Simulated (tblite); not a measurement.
## Run report: C$_{11}$H$_{17}$ClSSi, geometry relaxation (part 1 of 2)

- system: C$_{11}$H$_{17}$ClSSi
- method: GFN2-xTB geometry optimisation, gas phase (tblite 0.8.0)

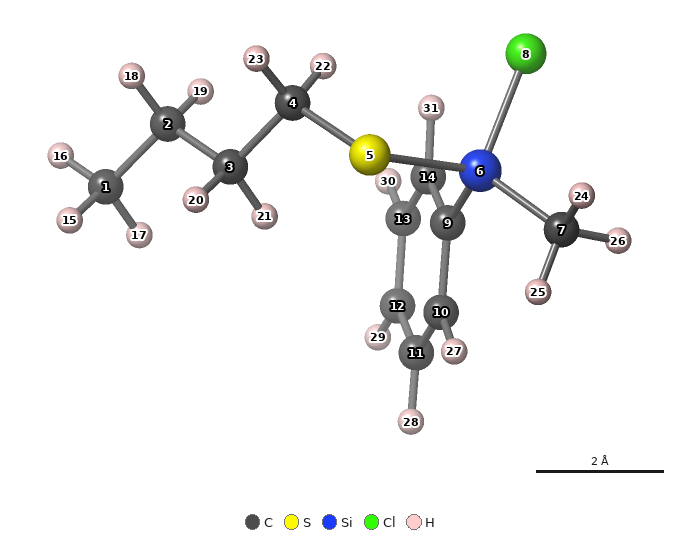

Fig. 1: The input geometry (ball-and-stick view, seen at a tilt; atoms are numbered from 1 in the order of the input). Bond lengths as drawn: Cl–Si 2.05 Å, C–C 1.38 to 1.53 Å, C–H 1.08 to 1.11 Å, C–S 1.83 Å, C–Si 1.84 to 1.88 Å and S–Si 2.16 Å.

**Key numbers**

```tsv
quantity	value
outcome	converged
total energy	−1137.3668 eV
hardware	1 CPU thread, shared host
wall time	3.9 s
peak memory	0.25 GiB
```

**The input**
```
{"job": {"xc": "GFN2-xTB", "basis": "xTB", "kind": "relax"}, "charge": 0, "multiplicity": 1}
C      2.841200     2.018200     1.780400
C      2.835200     0.664800     1.093500
C      1.616100    -0.164900     1.486600
C      1.620800    -1.513900     0.777900
S      0.131000    -2.480700     1.201500
Si    -1.212600    -2.164200    -0.459600
C     -2.818300    -2.989200    -0.111000
Cl    -0.379600    -2.971600    -2.144800
C     -1.368700    -0.321000    -0.767400
C     -2.299700     0.441700    -0.016000
C     -2.427400     1.818800    -0.220300
C     -1.639200     2.464500    -1.162600
C     -0.720800     1.740700    -1.902000
C     -0.579600     0.360600    -1.719500
H      2.826700     1.925200     2.873000
H      3.719600     2.592400     1.508900
H      1.951500     2.603000     1.492400
H      3.748900     0.114500     1.388500
H      2.872000     0.804800     0.022600
H      1.591800    -0.298000     2.577900
H      0.704500     0.410000     1.217900
H      1.732300    -1.407000    -0.295300
H      2.491200    -2.090200     1.148700
H     -2.700200    -4.080300     0.011300
H     -3.275600    -2.607300     0.814700
H     -3.542300    -2.833300    -0.915800
H     -2.923100    -0.017500     0.739100
H     -3.140700     2.390000     0.374000
H     -1.734000     3.539700    -1.318600
H     -0.093800     2.244000    -2.642500
H      0.160900    -0.164400    -2.320300
```

The first line tells a small driver script what to run in tblite; the rest is the geometry in Å.

Command:
```bash
OMP_NUM_THREADS=1 python <driver script> task.json out
```

**Output**
```
step      E/eV     max force
  0   -1137.18435    1.740
  1   -1137.28914    0.480
  2   -1137.30861    0.308
  3   -1137.32218    0.287
  4   -1137.32656    0.126
  5   -1137.32929    0.116
  6   -1137.33127    0.107
  7   -1137.33291    0.085
  8   -1137.33386    0.072
  9   -1137.33454    0.054
 10   -1137.33512    0.063
 11   -1137.33572    0.072
 12   -1137.33639    0.057
 13   -1137.33712    0.053
 14   -1137.33785    0.077
 15   -1137.33850    0.087
 16   -1137.33905    0.066
 17   -1137.33955    0.048
 18   -1137.34005    0.048
 19   -1137.34056    0.076
 20   -1137.34109    0.079
 21   -1137.34161    0.051
 22   -1137.34209    0.065
 23   -1137.34251    0.068
 24   -1137.34288    0.058
 25   -1137.34319    0.048
 26   -1137.34343    0.034
 27   -1137.34343    0.034
 28   -1137.34354    0.030
 29   -1137.34378    0.027
 30   -1137.34387    0.027
 31   -1137.34405    0.024
 32   -1137.34419    0.021
 33   -1137.34433    0.021
 34   -1137.34446    0.028
 35   -1137.34460    0.027
 36   -1137.34475    0.025
 37   -1137.34488    0.027
 38   -1137.34504    0.034
 39   -1137.34524    0.044
 40   -1137.34548    0.039
 41   -1137.34574    0.040
 42   -1137.34599    0.043
 43   -1137.34626    0.039
 44   -1137.34658    0.049
 45   -1137.34693    0.044
 46   -1137.34729    0.035
 47   -1137.34766    0.040
 48   -1137.34806    0.052
 49   -1137.34849    0.044
 50   -1137.34887    0.040
 51   -1137.34920    0.037
 52   -1137.34951    0.048
 53   -1137.34985    0.045
 54   -1137.35015    0.036
 55   -1137.35036    0.030
 56   -1137.35052    0.031
 57   -1137.35068    0.029
 58   -1137.35085    0.029
 59   -1137.35105    0.033
 60   -1137.35126    0.039
 61   -1137.35150    0.044
 62   -1137.35177    0.038
 63   -1137.35204    0.029
 64   -1137.35229    0.043
 65   -1137.35256    0.050
 66   -1137.35286    0.040
 67   -1137.35316    0.031
 68   -1137.35344    0.031
 69   -1137.35367    0.033
 70   -1137.35387    0.034
 71   -1137.35403    0.027
 72   -1137.35414    0.024
 73   -1137.35424    0.027
 74   -1137.35437    0.032
 75   -1137.35456    0.037
 76   -1137.35479    0.040
 77   -1137.35504    0.043
 78   -1137.35526    0.043
 79   -1137.35550    0.041
 80   -1137.35580    0.050
 81   -1137.35618    0.043
 82   -1137.35655    0.044
 83   -1137.35687    0.040
 84   -1137.35718    0.043
 85   -1137.35751    0.053
 86   -1137.35787    0.045
 87   -1137.35822    0.044
 88   -1137.35857    0.045
 89   -1137.35898    0.052
 90   -1137.35943    0.051
 91   -1137.35987    0.043
 92   -1137.36026    0.046
 93   -1137.36067    0.063
 94   -1137.36117    0.080
 95   -1137.36173    0.081
 96   -1137.36220    0.068
 97   -1137.36260    0.061
 98   -1137.36297    0.053
 99   -1137.36342    0.059
100   -1137.36371    0.054
101   -1137.36399    0.040
102   -1137.36413    0.034
103   -1137.36426    0.034
104   -1137.36441    0.036
105   -1137.36454    0.029
106   -1137.36467    0.022
107   -1137.36478    0.023
108   -1137.36488    0.026
109   -1137.36496    0.025
110   -1137.36503    0.019
111   -1137.36509    0.016
112   -1137.36516    0.016
113   -1137.36522    0.016
114   -1137.36529    0.016
115   -1137.36536    0.020
116   -1137.36543    0.018
117   -1137.36550    0.016
118   -1137.36556    0.014
119   -1137.36561    0.014
120   -1137.36565    0.012
121   -1137.36569    0.011
122   -1137.36573    0.014
123   -1137.36577    0.015
124   -1137.36582    0.015
125   -1137.36586    0.011
126   -1137.36589    0.009
127   -1137.36592    0.010
128   -1137.36594    0.013
129   -1137.36597    0.011
130   -1137.36600    0.009
131   -1137.36603    0.010
132   -1137.36606    0.014
133   -1137.36610    0.015
134   -1137.36613    0.012
135   -1137.36616    0.010
136   -1137.36619    0.013
137   -1137.36621    0.018
138   -1137.36624    0.016
139   -1137.36626    0.009
140   -1137.36627    0.007
141   -1137.36628    0.005
142   -1137.36629    0.006
143   -1137.36630    0.006
144   -1137.36631    0.008
145   -1137.36632    0.008
146   -1137.36633    0.007
147   -1137.36634    0.007
148   -1137.36635    0.009
149   -1137.36636    0.012
150   -1137.36637    0.011
151   -1137.36638    0.009
152   -1137.36640    0.009
153   -1137.36641    0.010
154   -1137.36643    0.011
155   -1137.36645    0.011
156   -1137.36646    0.009
157   -1137.36648    0.009
158   -1137.36649    0.009
159   -1137.36651    0.009
160   -1137.36652    0.008
161   -1137.36652    0.007
162   -1137.36653    0.009
163   -1137.36654    0.010
164   -1137.36655    0.012
165   -1137.36657    0.011
166   -1137.36658    0.009
167   -1137.36660    0.008
168   -1137.36661    0.009
169   -1137.36662    0.010
170   -1137.36663    0.010
171   -1137.36664    0.007
172   -1137.36665    0.010
173   -1137.36666    0.013
174   -1137.36667    0.013
175   -1137.36669    0.009
176   -1137.36670    0.006
177   -1137.36671    0.010
178   -1137.36673    0.013
179   -1137.36674    0.014
180   -1137.36675    0.009
181   -1137.36676    0.007
182   -1137.36677    0.008
183   -1137.36678    0.011
184   -1137.36679    0.009
185   -1137.36680    0.006
186   -1137.36681    0.006
187   -1137.36681    0.008
188   -1137.36682    0.009
189   -1137.36682    0.006
190   -1137.36683    0.004
```

**Trajectory as extended XYZ (Å, eV, eV/Å), 12 frames, from step=0 to step=190**
```
31
Properties=species:S:1:pos:R:3:forces:R:3 step=0 energy=-1137.18435
C     2.8412    2.0182    1.7804   -0.4930   0.4460   0.2470
C     2.8352    0.6648    1.0935    0.5030  -0.3190   0.6130
C     1.6161   -0.1649    1.4866   -0.4990   0.4640  -0.1690
C     1.6208   -1.5139    0.7779    0.5950   0.0330   0.5800
S     0.1310   -2.4807    1.2015    0.0430  -0.2220   0.1560
Si   -1.2126   -2.1642   -0.4596    1.2270   0.3890  -0.4480
C    -2.8183   -2.9892   -0.1110   -1.3810  -0.8860   0.5790
Cl   -0.3796   -2.9716   -2.1448    0.0210  -0.0250  -0.0040
C    -1.3687   -0.3210   -0.7674   -0.3040   1.2510  -0.0830
C    -2.2997    0.4417   -0.0160    0.5570   0.4040  -0.6090
C    -2.4274    1.8188   -0.2203    0.0260  -0.4450   0.1560
C    -1.6392    2.4645   -1.1626   -0.0340   0.1350   0.0270
C    -0.7208    1.7407   -1.9020    0.2860  -0.4900  -0.1810
C    -0.5796    0.3606   -1.7195   -0.3930   0.3410   0.4250
H     2.8267    1.9252    2.8730    0.0120  -0.1040  -0.2800
H     3.7196    2.5924    1.5089    0.0990   0.0200  -0.0660
H     1.9515    2.6030    1.4924    0.3260  -0.2430   0.0710
H     3.7489    0.1145    1.3885   -0.2910   0.1640  -0.1350
H     2.8720    0.8048    0.0226   -0.0800   0.0080  -0.3390
H     1.5918   -0.2980    2.5779    0.0410  -0.1110  -0.3050
H     0.7045    0.4100    1.2179    0.3250  -0.3460   0.0390
H     1.7323   -1.4070   -0.2953   -0.2230  -0.0040  -0.1270
H     2.4912   -2.0902    1.1487   -0.4880   0.0610  -0.1710
H    -2.7002   -4.0803    0.0113   -0.0490   0.5290  -0.0230
H    -3.2756   -2.6073    0.8147    0.1930  -0.2120  -0.3700
H    -3.5423   -2.8333   -0.9158    0.1900  -0.0100   0.1490
H    -2.9231   -0.0175    0.7391    0.1330  -0.1250  -0.1260
H    -3.1407    2.3900    0.3740    0.1890  -0.2000  -0.1820
H    -1.7340    3.5397   -1.3186    0.0010  -0.3310   0.0660
H    -0.0938    2.2440   -2.6425   -0.2360  -0.1750   0.2770
H     0.1609   -0.1644   -2.3203   -0.2950   0.0050   0.2310
31
Properties=species:S:1:pos:R:3:forces:R:3 step=17 energy=-1137.33955
C     2.8305    2.0294    1.7827    0.0010  -0.0260  -0.0160
C     2.8350    0.6661    1.0985   -0.0130  -0.0010  -0.0080
C     1.5997   -0.1570    1.4682    0.0010   0.0120  -0.0120
C     1.6113   -1.5215    0.7979    0.0090   0.0160  -0.0160
S     0.1268   -2.5110    1.2286    0.0100   0.0140   0.0450
Si   -1.1712   -2.1415   -0.4647    0.0140   0.0000  -0.0250
C    -2.8188   -2.9964   -0.0946    0.0090   0.0020   0.0000
Cl   -0.3354   -2.9530   -2.1422    0.0200  -0.0010   0.0050
C    -1.3572   -0.2827   -0.7612   -0.0010   0.0140  -0.0020
C    -2.2736    0.4605   -0.0198   -0.0080   0.0080   0.0080
C    -2.4113    1.8217   -0.2153    0.0040   0.0120  -0.0120
C    -1.6265    2.4682   -1.1552    0.0020   0.0280  -0.0050
C    -0.7087    1.7472   -1.8995   -0.0130   0.0170   0.0040
C    -0.5791    0.3845   -1.7043    0.0030   0.0120  -0.0130
H     2.8241    1.9143    2.8646   -0.0140  -0.0080  -0.0180
H     3.7165    2.5966    1.5052   -0.0140  -0.0110  -0.0030
H     1.9516    2.6017    1.4924    0.0020  -0.0250   0.0020
H     3.7375    0.1207    1.3861   -0.0370  -0.0090   0.0020
H     2.8635    0.8040    0.0146   -0.0100  -0.0010   0.0100
H     1.5612   -0.2913    2.5513   -0.0100  -0.0170  -0.0110
H     0.6994    0.3847    1.1676   -0.0050   0.0060  -0.0110
H     1.6505   -1.4320   -0.2859    0.0150   0.0080  -0.0210
H     2.4609   -2.1163    1.1318    0.0000   0.0130   0.0260
H    -2.6810   -4.0659    0.0204    0.0050  -0.0320   0.0040
H    -3.2591   -2.6229    0.8222   -0.0060   0.0040   0.0320
H    -3.5266   -2.8325   -0.9001   -0.0150   0.0010  -0.0180
H    -2.8900   -0.0351    0.7145    0.0030  -0.0190   0.0290
H    -3.1341    2.3814    0.3610    0.0130  -0.0170   0.0080
H    -1.7354    3.5311   -1.3104    0.0100   0.0240  -0.0020
H    -0.0986    2.2481   -2.6374    0.0030  -0.0130   0.0100
H     0.1263   -0.1714   -2.3038    0.0220  -0.0150   0.0080
31
Properties=species:S:1:pos:R:3:forces:R:3 step=34 energy=-1137.34446
C     2.8175    2.0188    1.7730   -0.0070  -0.0110  -0.0100
C     2.8194    0.6589    1.0851   -0.0010   0.0030  -0.0040
C     1.5769   -0.1534    1.4474    0.0080   0.0050  -0.0050
C     1.6009   -1.5250    0.7954   -0.0030  -0.0030   0.0020
S     0.1198   -2.5078    1.2427   -0.0060  -0.0020   0.0240
Si   -1.1630   -2.1362   -0.4602    0.0010   0.0000  -0.0280
C    -2.8066   -3.0001   -0.0904    0.0050  -0.0030  -0.0010
Cl   -0.2896   -2.9450   -2.1208   -0.0100   0.0060   0.0050
C    -1.3494   -0.2759   -0.7584    0.0060   0.0000   0.0050
C    -2.2625    0.4672   -0.0118    0.0030   0.0050   0.0020
C    -2.4007    1.8287   -0.2073    0.0060   0.0040  -0.0050
C    -1.6194    2.4766   -1.1497   -0.0040   0.0100   0.0000
C    -0.7023    1.7557   -1.8950   -0.0030   0.0040   0.0000
C    -0.5716    0.3925   -1.7018   -0.0040   0.0030   0.0080
H     2.8082    1.8975    2.8541    0.0020   0.0030  -0.0130
H     3.7025    2.5885    1.4980   -0.0140  -0.0100   0.0030
H     1.9364    2.5884    1.4851    0.0030   0.0010  -0.0050
H     3.7137    0.1039    1.3786   -0.0140   0.0010   0.0030
H     2.8558    0.7963    0.0016   -0.0080   0.0070   0.0060
H     1.5230   -0.2782    2.5310   -0.0040  -0.0030  -0.0050
H     0.6811    0.3864    1.1298    0.0050  -0.0050  -0.0150
H     1.6444   -1.4520   -0.2899    0.0180  -0.0010  -0.0010
H     2.4517   -2.1090    1.1447    0.0060   0.0100   0.0130
H    -2.6622   -4.0699    0.0198    0.0050  -0.0190  -0.0060
H    -3.2408   -2.6345    0.8332   -0.0060   0.0050   0.0080
H    -3.5217   -2.8366   -0.8897   -0.0040   0.0040  -0.0070
H    -2.8716   -0.0287    0.7295    0.0060  -0.0030  -0.0010
H    -3.1201    2.3878    0.3732    0.0070  -0.0100   0.0100
H    -1.7286    3.5399   -1.3043    0.0090   0.0070   0.0010
H    -0.0915    2.2570   -2.6320    0.0030  -0.0090   0.0050
H     0.1383   -0.1625   -2.2978   -0.0040  -0.0010   0.0070
31
Properties=species:S:1:pos:R:3:forces:R:3 step=51 energy=-1137.34920
C     2.7863    2.0243    1.7392   -0.0030   0.0150   0.0070
C     2.7912    0.6629    1.0552    0.0100   0.0210   0.0000
C     1.5451   -0.1469    1.4085    0.0090   0.0190  -0.0020
C     1.6119   -1.5478    0.8258   -0.0030   0.0050   0.0120
S     0.1146   -2.5187    1.2436    0.0050  -0.0250   0.0020
Si   -1.1653   -2.1349   -0.4611    0.0280  -0.0080  -0.0200
C    -2.8030   -3.0170   -0.1054    0.0130   0.0160  -0.0060
Cl   -0.3107   -2.9349   -2.1363    0.0150   0.0130   0.0180
C    -1.3439   -0.2712   -0.7439    0.0090  -0.0080   0.0140
C    -2.2430    0.4767    0.0153    0.0100   0.0120  -0.0050
C    -2.3656    1.8414   -0.1705   -0.0020   0.0030   0.0010
C    -1.5895    2.4868   -1.1186    0.0050   0.0030   0.0000
C    -0.6848    1.7603   -1.8733    0.0070  -0.0020  -0.0040
C    -0.5625    0.3955   -1.6859   -0.0110   0.0060   0.0110
H     2.7686    1.9085    2.8202   -0.0100  -0.0160   0.0100
H     3.6751    2.5916    1.4734    0.0010  -0.0050  -0.0230
H     1.9103    2.5967    1.4431   -0.0110  -0.0010  -0.0140
H     3.6823    0.1078    1.3577   -0.0080  -0.0020   0.0080
H     2.8375    0.7999   -0.0276   -0.0050  -0.0100  -0.0040
H     1.4506   -0.2219    2.4939    0.0080  -0.0080  -0.0020
H     0.6566    0.3674    1.0350    0.0000  -0.0010  -0.0230
H     1.7260   -1.5327   -0.2574   -0.0360   0.0030   0.0080
H     2.4440   -2.1028    1.2579   -0.0060  -0.0170   0.0030
H    -2.6509   -4.0890   -0.0245   -0.0020   0.0070   0.0040
H    -3.2381   -2.6757    0.8271   -0.0070  -0.0060   0.0020
H    -3.5181   -2.8370   -0.9014   -0.0140  -0.0010   0.0040
H    -2.8507   -0.0146    0.7616    0.0180  -0.0100  -0.0210
H    -3.0685    2.4058    0.4244   -0.0120  -0.0050   0.0110
H    -1.6899    3.5519   -1.2689    0.0070  -0.0060   0.0100
H    -0.0744    2.2582   -2.6122    0.0130   0.0040  -0.0050
H     0.1468   -0.1609   -2.2818   -0.0280   0.0010   0.0040
```

Hardware used: one thread of Intel Xeon 6975P-C. The machine was shared with other jobs.
